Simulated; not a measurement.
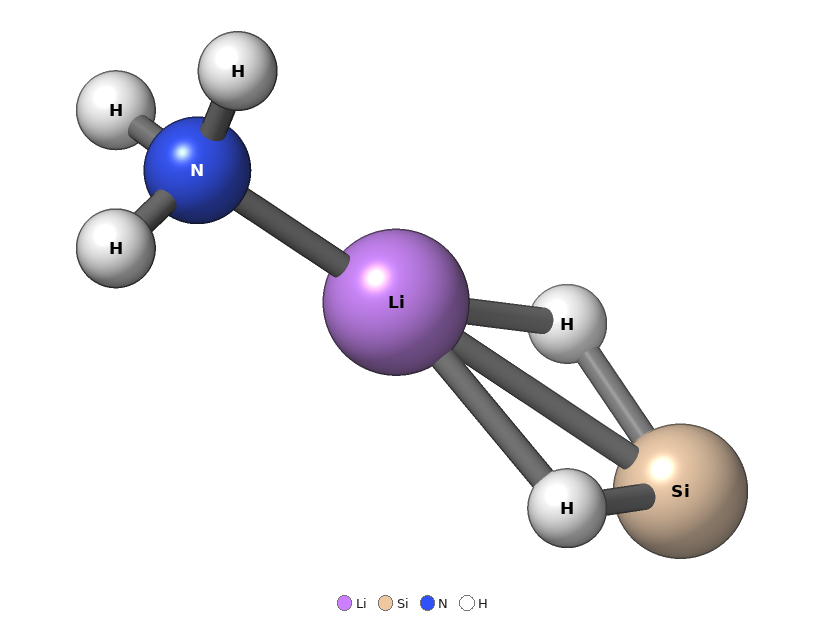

The species has charge +1 and is a spin singlet. Computed geometry: PBE0-D4/def2-TZVP optimisation. No frequency run is at hand to confirm it as a minimum. Level of theory: RKS PBE0-D4/def2-TZVPP.

What does the calculation give?

The species is H5LiNSi(+).
- HOMO energy (Kohn–Sham orbital): −11.98 eV
- LUMO energy (Kohn–Sham orbital): −7.75 eV
- HOMO–LUMO gap: 4.23 eV
- dispersion correction: −5.7 kJ/mol

The PBE0-D4/def2-TZVPP run behind this (8 atoms in its input) took 1.6 s of wall time on 2 threads of Arm Neoverse V1. The host was shared, and the program was a development build.
